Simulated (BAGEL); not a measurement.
**AlPH6 (Al(PH3)H3): B3LYP/6-31G(d) (density fitting with qzvpp-jkfit, spherical functions)**

Aim: the energy change on altering one bond length of AlPH6 (Al(PH3)H3) at B3LYP/6-31G* (density fitting with qzvpp-jkfit, spherical functions), from 2 runs. 

Program for the calculation: BAGEL 1.2.2.

1 further run of the same task is left out (it didn't finish).

## 1. The system as given

The species is AlPH6 (8 atoms), meant as a singlet with charge 0. As SMILES, `[H][Al]([H])([H])<-[PH3]`. The shape comes from GFN2-xTB, which is rough for such elements, and wasn't checked as a minimum.

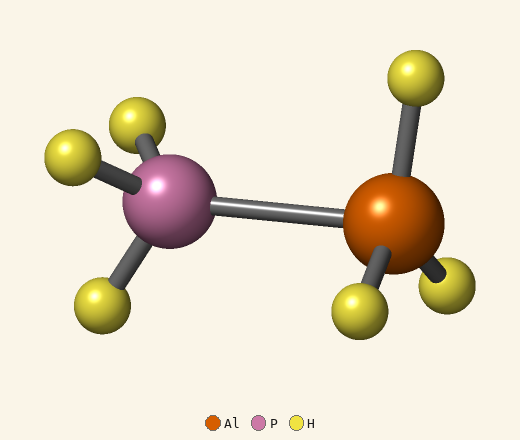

Viewed from a chosen angle; aluminium orange, phosphorus pink, hydrogen yellow.

## 2. A single-point energy at B3LYP/6-31G(d) (density fitting with qzvpp-jkfit, spherical functions)

Input file calc.json:

```json
{ "bagel": [

{
  "title": "molecule",
  "basis": "6-31gs.json",
  "df_basis": "qzvpp-jkfit",
  "angstrom": true,
  "geometry": [
    { "atom": "Al", "xyz": [   -0.004720,    0.010610,   -1.471770 ] },
    { "atom": "P", "xyz": [   -0.004240,   -0.001220,    1.038800 ] },
    { "atom": "H", "xyz": [    0.670990,    0.952590,    1.777140 ] },
    { "atom": "H", "xyz": [    0.509580,   -1.071000,    1.747700 ] },
    { "atom": "H", "xyz": [   -1.162200,    0.080150,    1.789520 ] },
    { "atom": "H", "xyz": [    1.557000,   -0.010290,   -1.624410 ] },
    { "atom": "H", "xyz": [   -0.766580,    1.371240,   -1.623740 ] },
    { "atom": "H", "xyz": [   -0.799830,   -1.332080,   -1.633240 ] }
  ]
},
{
  "title": "ks",
  "xc_func": "b3lyp"
},
{
  "title": "print",
  "file": "orbitals.molden",
  "orbitals": true
}

]}
```

The basis set 6-31G* is read from a file made from the Basis Set Exchange's data (not shown).

Launch:

```bash
$ BAGEL_NUM_THREADS=1 BAGEL calc.json > calc.out
```

Standard output:

```text
* using 1 threads per process

  ===============================================================
  ===============================================================

  *** Geometry ***

  { "atom" : "Al", "xyz" : [     -0.008920,      0.020050,     -2.781242 ] },
  { "atom" : "P", "xyz" : [     -0.008012,     -0.002305,      1.963047 ] },
  { "atom" : "H", "xyz" : [      1.267987,      1.800134,      3.358308 ] },
  { "atom" : "H", "xyz" : [      0.962967,     -2.023897,      3.302674 ] },
  { "atom" : "H", "xyz" : [     -2.196240,      0.151462,      3.381703 ] },
  { "atom" : "H", "xyz" : [      2.942304,     -0.019445,     -3.069690 ] },
  { "atom" : "H", "xyz" : [     -1.448626,      2.591268,     -3.068424 ] },
  { "atom" : "H", "xyz" : [     -1.511460,     -2.517266,     -3.086376 ] },

  Number of auxiliary basis functions:      364

  Since a DF basis is specified, we compute 2- and 3-index integrals:
    o Being stored without compression. Storage requirement is 0.007 GB

  Number of basis functions:       48
  Number of electrons      :       34

    * METHOD: MOLECULE                             0.09

  *** Kohn-Sham DFT ***

    * Removing 12130 points whose weight is below 1.00e-10
    * Grid points: 107118

  === Nuclear Repulsion ===
    87.7767792756

       - DIIS with orbital gradients will be used.

  === KS iteration (b3lyp / 6-31gs.json) ===
      0       -568.38728236          0.14018121           0.15
      1       -569.21841410          0.10344182           0.15
      2       -510.27038858          0.16670606           0.15
      3       -582.54527316          0.08405986           0.15
      4       -587.09353427          0.02891499           0.15
      5       -586.70843911          0.04967772           0.15
      6       -586.95980852          0.03778128           0.15
      7       -587.35146120          0.00495973           0.15
      8       -587.35851003          0.00152830           0.15
      9       -587.35923930          0.00011131           0.15
     10       -587.35924498          0.00003459           0.15
     11       -587.35924553          0.00000218           0.15
     12       -587.35924553          0.00000085           0.15
     13       -587.35924553          0.00000012           0.15
     14       -587.35924553          0.00000002           0.15
     15       -587.35924553          0.00000001           0.15
     16       -587.35924553          0.00000000           0.15
    * SCF iteration converged.

    * Permanent dipole moment:
           (   -0.000517,     0.006410,    -1.560874) a.u.

    * METHOD: KS                                   2.82

    * METHOD: PRINT                                0.00

  ===============================================================
```

Wall time 3.3 s (1 thread of Arm Neoverse V2, shared host); peak memory 0.27 GiB.

## 3. The distorted shape, same level

Input file job.json:

```json
{ "bagel": [

{
  "title": "molecule",
  "basis": "6-31gs.json",
  "df_basis": "qzvpp-jkfit",
  "angstrom": true,
  "geometry": [
    { "atom": "Al", "xyz": [   -0.544907,   -0.752443,   -2.062446 ] },
    { "atom": "P", "xyz": [   -0.544427,   -0.764273,    0.448124 ] },
    { "atom": "H", "xyz": [    0.670990,    0.952590,    1.777140 ] },
    { "atom": "H", "xyz": [   -0.030607,   -1.834053,    1.157024 ] },
    { "atom": "H", "xyz": [   -1.702387,   -0.682903,    1.198844 ] },
    { "atom": "H", "xyz": [    1.016813,   -0.773343,   -2.215086 ] },
    { "atom": "H", "xyz": [   -1.306767,    0.608187,   -2.214416 ] },
    { "atom": "H", "xyz": [   -1.340017,   -2.095133,   -2.223916 ] }
  ]
},
{ "title": "ks", "xc_func": "b3lyp" },
{ "title": "print", "file": "orbitals.molden", "orbitals": true }

]}
```

The basis set 6-31G* is read from a file made from the Basis Set Exchange's data (not shown).

Launch:

```bash
$ BAGEL_NUM_THREADS=1 BAGEL job.json > job.out
```

Standard output:

```text
* using 1 threads per process

  ===============================================================
  ===============================================================

  *** Geometry ***

  { "atom" : "Al", "xyz" : [     -1.029725,     -1.421911,     -3.897458 ] },
  { "atom" : "P", "xyz" : [     -1.028818,     -1.444267,      0.846832 ] },
  { "atom" : "H", "xyz" : [      1.267987,      1.800134,      3.358308 ] },
  { "atom" : "H", "xyz" : [     -0.057839,     -3.465858,      2.186458 ] },
  { "atom" : "H", "xyz" : [     -3.217045,     -1.290500,      2.265487 ] },
  { "atom" : "H", "xyz" : [      1.921498,     -1.461406,     -4.185906 ] },
  { "atom" : "H", "xyz" : [     -2.469432,      1.149307,     -4.184640 ] },
  { "atom" : "H", "xyz" : [     -2.532265,     -3.959228,     -4.202592 ] },

  Number of auxiliary basis functions:      364

  Since a DF basis is specified, we compute 2- and 3-index integrals:
    o Being stored without compression. Storage requirement is 0.007 GB

  Number of basis functions:       48
  Number of electrons      :       34

    * METHOD: MOLECULE                             0.09

  *** Kohn-Sham DFT ***

    * Removing 11308 points whose weight is below 1.00e-10
    * Grid points: 107940

  === Nuclear Repulsion ===
    84.5705033591

       - DIIS with orbital gradients will be used.

  === KS iteration (b3lyp / 6-31gs.json) ===
      0       -569.32459621          0.10762679           0.15
      1       -570.52033015          0.09965206           0.15
      2       -509.49535585          0.20577216           0.15
      3       -578.66833502          0.08295971           0.15
      4       -586.79470530          0.04115310           0.14
      5       -587.07480908          0.01957558           0.15
      6       -587.14050510          0.01525341           0.14
      7       -587.24107251          0.00265894           0.15
      8       -587.24338550          0.00074018           0.15
      9       -587.24355837          0.00022726           0.15
     10       -587.24357386          0.00007297           0.15
     11       -587.24357559          0.00001985           0.15
     12       -587.24357560          0.00001843           0.15
     13       -587.24357571          0.00000074           0.15
     14       -587.24357571          0.00000024           0.15
     15       -587.24357571          0.00000005           0.15
     16       -587.24357571          0.00000001           0.15
     17       -587.24357571          0.00000001           0.15
    * SCF iteration converged.

    * Permanent dipole moment:
           (    0.189130,     0.285238,    -1.245184) a.u.

    * METHOD: KS                                   2.97

    * METHOD: PRINT                                0.00

  ===============================================================
```

It took 3.3 s on 1 thread of Arm Neoverse V2, shared host; peak memory 0.28 GiB.

## 4. Outcome

At B3LYP/6-31G* (density fitting with qzvpp-jkfit, spherical functions):

| quantity | value |
| --- | --- |
| first shape: total energy | -587.35925 Eh |
| first shape: dipole moment | 3.97 D |
| first shape: HOMO energy | -7.64 eV |
| first shape: LUMO energy | -0.05 eV |
| first shape: HOMO–LUMO gap | 7.59 eV |
| distorted shape: total energy | -587.24358 Eh |
| distorted shape: dipole moment | 3.28 D |
| distorted shape: HOMO energy | -7.77 eV |
| distorted shape: LUMO energy | -4.27 eV |
| distorted shape: HOMO–LUMO gap | 3.50 eV |
| energy change with the P2–H3 bond stretched from 1.382 to 2.488 Å | 3.148 eV |

What this shows: One bond (distorted shape) is far stretched, which a spin-restricted single reference describes badly; a broken-symmetry solution may lie lower. With the P2–H3 bond stretched from 1.382 to 2.488 Å the energy rises by 3.15 eV (73 kcal/mol). The first shape isn't relaxed at this level, so the change isn't measured from a minimum. A restricted reference can't describe the breaking bond well at this length.
